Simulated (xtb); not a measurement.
## CH6BGaS: molecular dynamics (part 1 of 3)

CH6BGaS, computed with GFN-FF (xtb 6.7.1).

Some settings of this run were made unusual or wrong on purpose. The geometry was optimised with GFN2-xTB.

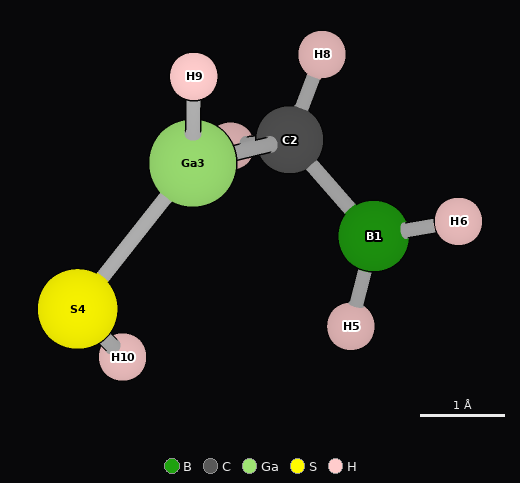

Fig. 1: The input geometry (ball-and-stick view, seen at a tilt; atoms are numbered from 1 in the order of the input). Sticks mark near contacts. Bond lengths as drawn: B–C 1.54 Å, B–H 1.17 to 1.18 Å, C–Ga 2.07 Å, C–H 1.09 to 1.10 Å, Ga–H 1.59 Å, Ga–S 2.23 Å and H–S 1.33 Å.

## Input (struc.xyz)
```
10

B     -1.297425     0.479658    -0.580971
C     -0.697965    -0.844582    -0.086456
Ga     0.921351    -0.133107     0.996395
S      2.685637     0.786836    -0.007620
H     -0.881641     0.988040    -1.555444
H     -2.121121     1.027397     0.048897
H     -0.256942    -1.500377    -0.844925
H     -1.288184    -1.431438     0.620311
H      0.990028    -0.253952     2.578245
H      2.029362     0.830324    -1.165532
```

## File .CHRG
```
0
```

## File .UHF
```
0
```

## File xcontrol
```
$md
   tempps=200
   time=0.3
   step=2
   dump=30
   hmass=4
   shake=0
   sccacc=1
$opt
   hessian=lindh-d2
$end
```

Run on 1 thread of Intel Xeon @ 2.90GHz (Ice Lake), 16 GiB of memory available, shared host.

Run as:
```bash
xtb struc.xyz --gff --omd --input xcontrol > struc.out 2> xtb.err
```

## Output
```
* xtb version 6.7.1
   ID    Z sym.   atoms
    1    5 B      1
    2    6 C      2
    3   31 Ga     3
    4   16 S      4
    5    1 H      5-10

           -------------------------------------------------
          |                Calculation Setup                |
           -------------------------------------------------

          program call               : xtb struc.xyz --gff --omd --input xcontrol
          coordinate file            : struc.xyz
          omp threads                :                     1

########################################################################
[WARNING] Please study the warnings concerning your input carefully
-1- set_md: the key 'tempps' is not recognized by md
########################################################################
          charge from .CHRG file: 0

          ==================== Thresholds ====================
          CN  :   150.00000
          rep :   500.00000
          disp:  2500.00000
          HB1 :   250.00000
          HB2 :   450.00000

          Pauling EN used:
          Z : 1  EN :  2.20
          Z : 5  EN :  2.04
          Z : 6  EN :  2.55
          Z :16  EN :  2.58
          Z :31  EN :  1.81
          electric field strengths (au): 0.000

           -------------------------------------------------
          |           Force Field Initialization            |
           -------------------------------------------------

          distances ...
          ----------------------------------------
          generating topology and atomic info file ...
          pair mat ...
          computing topology distances matrix with Floyd-Warshall algo ...
          making topology EEQ charges ...
          #fragments for EEQ constrain: 1
          ----------------------------------------
          generating topology and atomic info file ...
          pair mat ...
          computing topology distances matrix with Floyd-Warshall algo ...
          making topology EEQ charges ...
          #fragments for EEQ constrain: 1
          rings ...
          # BATM   42
          # H in HB   4

  atom   neighbors  erfCN metchar sp-hybrid imet pi  qest     coordinates
    1  B       3    2.86   0.06         2    0    0  -0.068   -2.451778    0.906422   -1.097876
    2  C       4    3.47   0.00         3    0    0  -0.040   -1.318963   -1.596029   -0.163378
    3  Ga      3    2.83   0.17         2    1    0   0.037    1.741101   -0.251536    1.882914
    4  S       2    1.91   0.00         3    0    0  -0.151    5.075118    1.486905   -0.014400
    5  H       1    0.96   0.01         0    0    0   0.038   -1.666060    1.867125   -2.939363
    6  H       1    0.96   0.01         0    0    0   0.038   -4.008338    1.941499    0.092402
    7  H       1    0.97   0.00         0    0    0   0.032   -0.485550   -2.835302   -1.596677
    8  H       1    0.97   0.00         0    0    0   0.032   -2.434315   -2.705026    1.172218
    9  H       1    0.95   0.01         0    0    0   0.018    1.870882   -0.479900    4.872177
   10  H       1    0.98   0.00         0    0    0   0.064    3.834938    1.569085   -2.202536

          #atoms :   10
          #bonds :   9
          #angl  :   13
          #tors  :   14
          #nmol  :   1
          #optfrag :   1
           -------------------------------------------------
          |                   G F N - F F                   |
          |          A general generic force-field          |
          |                  Version 1.0.3                  |
           -------------------------------------------------
          Number of HB bonds (bound hydrogen)     0
          Number of HB bonds (unbound hydrogen)   0
          Number of XB bonds                      0

 E+G (total)                   0 d,  0 h,  0 min,  0.000 sec
 distance/D3 list               ...        0 min,  0.000 sec (  1.134%)
 non bonded repulsion           ...        0 min,  0.000 sec ( 17.394%)
 dCN                            ...        0 min,  0.000 sec (  3.179%)
 EEQ energy and q               ...        0 min,  0.000 sec ( 15.917%)
 D3                             ...        0 min,  0.000 sec ( 11.178%)
 EEQ gradient                   ...        0 min,  0.000 sec (  2.293%)
 bonds                          ...        0 min,  0.000 sec (  7.921%)
 bend and torsion               ...        0 min,  0.000 sec ( 11.882%)
 bonded ATM                     ...        0 min,  0.000 sec (  8.434%)
 HB/XB (incl list setup)        ...        0 min,  0.000 sec (  7.324%)

         :::::::::::::::::::::::::::::::::::::::::::::::::::::
         ::                     SUMMARY                     ::
         :::::::::::::::::::::::::::::::::::::::::::::::::::::
         :: total energy              -1.019803176957 Eh    ::
         :: gradient norm              0.034825342861 Eh/a0 ::
         ::.................................................::
         :: bond energy               -1.047002571836 Eh    ::
         :: angle energy               0.001551274437 Eh    ::
         :: torsion energy             0.001448270445 Eh    ::
         :: repulsion energy           0.036516132038 Eh    ::
         :: electrostat energy        -0.007358705754 Eh    ::
         :: dispersion energy         -0.004709205615 Eh    ::
         :: HB energy                  0.000000000000 Eh    ::
         :: XB energy                  0.000000000000 Eh    ::
         :: bonded atm energy         -0.000248370672 Eh    ::
         :: external energy            0.000000000000 Eh    ::
         :: add. restraining           0.000000000000 Eh    ::
         :: total charge              -0.000000000000 e     ::
         :::::::::::::::::::::::::::::::::::::::::::::::::::::

      -----------------------------------------------------------
     |                   =====================                   |
     |                        A N C O P T                        |
     |                   =====================                   |
     |               Approximate Normal Coordinate               |
     |                Rational Function Optimizer                |
      -----------------------------------------------------------
      -----------------------------------------------------------
     |                   =====================                   |
     |                        A N C O P T                        |
     |                   =====================                   |
     |               Approximate Normal Coordinate               |
     |                Rational Function Optimizer                |
      -----------------------------------------------------------

          ...................................................
          :                      SETUP                      :
          :.................................................:
          :   optimization level             loose          :
          :   max. optcycles                   200          :
          :   ANC micro-cycles                  20          :
          :   degrees of freedom                24          :
          :.................................................:
          :   RF solver                   davidson          :
          :   write xtbopt.log                true          :
          :   linear?                        false          :
          :   energy convergence         0.5000000E-04 Eh   :
          :   grad. convergence          0.4000000E-02 Eh/α :
          :   maxmium RF displ.          1.0000000          :
          :   Hlow (freq-cutoff)         0.1000000E-01      :
          :   Hmax (freq-cutoff)         5.0000000          :
          :   S6 in model hess.         20.0000000          :
          ...................................................

generating ANC from exact Hessian ...
Using Lindh-Hessian
 Shifting diagonal of input Hessian by    9.9496856605937930E-003
 Lowest  eigenvalues of input Hessian
    0.000000    0.000000    0.000000    0.000000    0.000000    0.000000
    0.010000    0.010058    0.010202    0.010664    0.011360    0.012564
    0.013829    0.017212    0.027879    0.029033    0.040335    0.050779
 Highest eigenvalues
    0.406642    0.684030    0.833005    0.872289    1.083004    1.166889

........................................................................
.............................. CYCLE    1 ..............................
........................................................................
     iter. time                 ...        0 min,  0.000 sec
 * total energy  :    -1.0198032 Eh     change        0.0000000E+00 Eh
   gradient norm :     0.0348253 Eh/α   predicted     0.0000000E+00 (   0.00%)
   displ. norm   :     0.1615014 α      lambda       -0.4500194E-02
   maximum displ.:     0.1222506 α      in ANC's #15, #19, #17, ...

........................................................................
.............................. CYCLE    2 ..............................
........................................................................
     iter. time                 ...        0 min,  0.000 sec
 * total energy  :    -1.0226294 Eh     change       -0.2826178E-02 Eh
   gradient norm :     0.0141439 Eh/α   predicted    -0.2308784E-02 ( -18.31%)
   displ. norm   :     0.1088588 α      lambda       -0.1027968E-02
   maximum displ.:     0.0515774 α      in ANC's #17, #6, #12, ...

........................................................................
.............................. CYCLE    3 ..............................
........................................................................
     iter. time                 ...        0 min,  0.000 sec
 * total energy  :    -1.0231389 Eh     change       -0.5095637E-03 Eh
   gradient norm :     0.0064038 Eh/α   predicted    -0.5200756E-03 (   2.06%)
   displ. norm   :     0.0840980 α      lambda       -0.2199141E-03
   maximum displ.:     0.0510850 α      in ANC's #6, #12, #9, ...

........................................................................
.............................. CYCLE    4 ..............................
........................................................................
     iter. time                 ...        0 min,  0.000 sec
 * total energy  :    -1.0233105 Eh     change       -0.1715885E-03 Eh
   gradient norm :     0.0043959 Eh/α   predicted    -0.1107347E-03 ( -35.46%)
   displ. norm   :     0.1320477 α      lambda       -0.2425203E-03
   maximum displ.:     0.0717339 α      in ANC's #6, #12, #9, ...

........................................................................
.............................. CYCLE    5 ..............................
........................................................................
     iter. time                 ...        0 min,  0.000 sec
 * total energy  :    -1.0234095 Eh     change       -0.9900261E-04 Eh
   gradient norm :     0.0055734 Eh/α   predicted    -0.1233738E-03 (  24.62%)
   displ. norm   :     0.0472381 α      lambda       -0.1055941E-03
   maximum displ.:     0.0379922 α      in ANC's #6, #9, #7, ...

........................................................................
.............................. CYCLE    6 ..............................
........................................................................
     iter. time                 ...        0 min,  0.000 sec
 * total energy  :    -1.0234540 Eh     change       -0.4449641E-04 Eh
   gradient norm :     0.0024326 Eh/α   predicted    -0.5291612E-04 (  18.92%)
   displ. norm   :     0.0311221 α      lambda       -0.2540044E-04
   maximum displ.:     0.0175471 α      in ANC's #3, #1, #9, ...

   *** GEOMETRY OPTIMIZATION CONVERGED AFTER 6 ITERATIONS ***

------------------------------------------------------------------------
 total energy gain   :        -0.0036508 Eh       -2.2909 kcal/mol
 total RMSD          :         0.1133544 a0        0.0600 Å
 total power (kW/mol):        -1.5975420 (step)-5937.8499 (real)
------------------------------------------------------------------------

 ANCopt (total)                0 d,  0 h,  0 min,  0.002 sec
 optimizer setup                ...        0 min,  0.000 sec (  3.754%)
 model hessian                  ...        0 min,  0.001 sec ( 33.342%)
 ANC generation                 ...        0 min,  0.000 sec ( 10.478%)
 coordinate transformation      ...        0 min,  0.000 sec (  1.017%)
 single point calculation       ...        0 min,  0.000 sec ( 18.341%)
 optimization log               ...        0 min,  0.000 sec (  9.316%)
 hessian update                 ...        0 min,  0.000 sec (  0.850%)
 rational function              ...        0 min,  0.000 sec ( 13.565%)

================
 final structure:
================
10
 xtb: 6.7.1
B           -1.35984031219867        0.40523713280166       -0.63813169789237
C           -0.62499063453361       -0.82837806851045       -0.04063663620294
Ga           0.92315182082106       -0.15090027482228        0.99042334615667
S            2.63601507806972        0.79969535439900        0.00229169893040
H           -0.84994778271818        0.99963866440029       -1.50395919586064
H           -2.05314222049403        1.03888979369484        0.05564578586095
H           -0.28308126032424       -1.48485690471064       -0.83763877866496
H           -1.29112404366687       -1.39827830311694        0.60306644993723
H            0.96621601352116       -0.25920349747009        2.56002630673437
H            2.01984334152371        0.82695510333465       -1.18818727899870

 Bond Distances (Angstroems)
 ---------------------------
B1-C2=1.5553         B1-H5=1.1675         B1-H6=1.1677         C2-B1=1.5553         C2-Ga3=1.9796        C2-H7=1.0877
C2-H8=1.0876         Ga3-C2=1.9796        Ga3-S4=2.1941        Ga3-H9=1.5739        S4-Ga3=2.1941        S4-H10=1.3408
H5-B1=1.1675         H6-B1=1.1677         H7-C2=1.0877         H8-C2=1.0876         H9-Ga3=1.5739        H10-S4=1.3408
 B  H  Rav=1.1676 sigma=0.0001  Rmin=1.1675  Rmax=1.1677     2
 C  H  Rav=1.0876 sigma=0.0000  Rmin=1.0876  Rmax=1.0877     2
 C  B  Rav=1.5553 sigma=0.0000  Rmin=1.5553  Rmax=1.5553     1
 S  H  Rav=1.3408 sigma=0.0000  Rmin=1.3408  Rmax=1.3408     1
 Ga H  Rav=1.5739 sigma=0.0000  Rmin=1.5739  Rmax=1.5739     1
 Ga C  Rav=1.9796 sigma=0.0000  Rmin=1.9796  Rmax=1.9796     1
 Ga S  Rav=2.1941 sigma=0.0000  Rmin=2.1941  Rmax=2.1941     1

 selected bond angles (degree)
 --------------------
H5-B1-C2=118.84                H6-B1-C2=118.86                H6-B1-H5=115.07                Ga3-C2-B1=107.35
H7-C2-B1=110.23                H7-C2-Ga3=110.02               H8-C2-B1=110.71                H8-C2-Ga3=110.49
H8-C2-H7=108.06                S4-Ga3-C2=121.62               H9-Ga3-C2=121.15               H9-Ga3-S4=117.23
H10-S4-Ga3= 92.86

 selected dihedral angles (degree)
```

The xtb run behind this (10 atoms in its input) needed 0.03 s on one thread of Intel Xeon Platinum 8375C (Ice Lake). The machine was shared with other jobs, which can slow a run.
